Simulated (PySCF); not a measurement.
C₃H₂F₃N (CF3CH2CN), SMILES N#CCC(F)(F)F, geometry in Å:

```xyz
9

N      2.6560     0.1792     0.0374
C      1.5179     0.3768    -0.0010
C      0.0878     0.6360    -0.0481
C     -0.7554    -0.6258     0.0253
F     -0.5371    -1.2907     1.1545
F     -2.0462    -0.2954    -0.0199
F     -0.5002    -1.4415    -0.9926
H     -0.1992     1.2857     0.7924
H     -0.1652     1.1601    -0.9819
```

GIAO shifts, WP04/pcSseg-1 (IEF-PCM chloroform) in PySCF 2.14.0, at a PBE0-D3(BJ)/def2-SVP geometry (no frequency check), against TMS for ¹³C, CFCl₃ for ¹⁹F and NH₃ for ¹⁵N computed at the same level (¹⁹F: this reference is a hard case for the method, so all values can be off together by tens of ppm, and differences between signals are safer; ¹⁵N: a single molecule, while the usual scales start at liquid NH₃ or nitromethane; multiply bonded nitrogen can come out tens of ppm too deshielded). fully decoupled, line heights follow the number of nuclei, widths are arbitrary (no quadrupolar broadening); values of one conformer, averaged over methyl-type rotors and exact or near symmetry.

Question: Which ¹³C signals does it give?

Answer: 3 signals.


| δ (ppm) | nuclei | atoms |
| --- | --- | --- |
| 133.3 | 1 | C4 |
| 116.5 | 1 | C2 |
| 28.3 | 1 | C3 |

Question: Which ¹⁹F signals does it give?

Answer: 1 signal.


| δ (ppm) | nuclei | atoms |
| --- | --- | --- |
| −74.6 | 3 | F5, F6, F7 |

Question: Predict the ¹⁵N spectrum.

Answer: 1 signal.


| δ (ppm) | nuclei | atoms |
| --- | --- | --- |
| 288.5 | 1 | N1 |

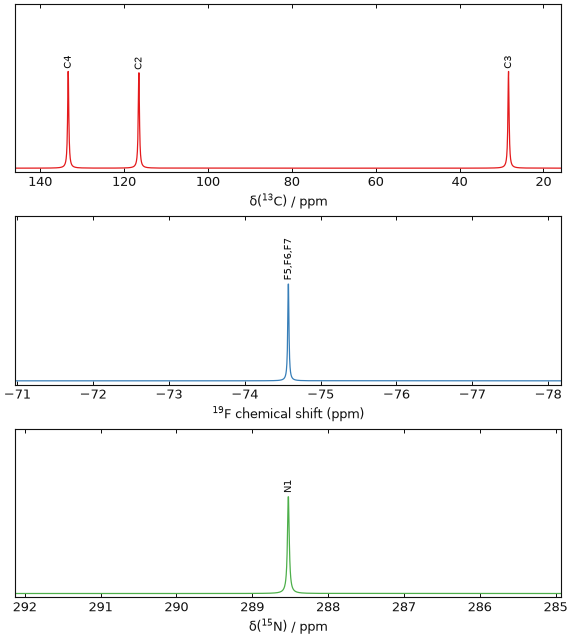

The WP04/pcSseg-1 NMR shielding run behind this (9 atoms in its input) took 6.4 s on one thread of Intel Xeon 6975P-C, with a peak memory of 0.67 GiB. The host was shared, so the time is rough.
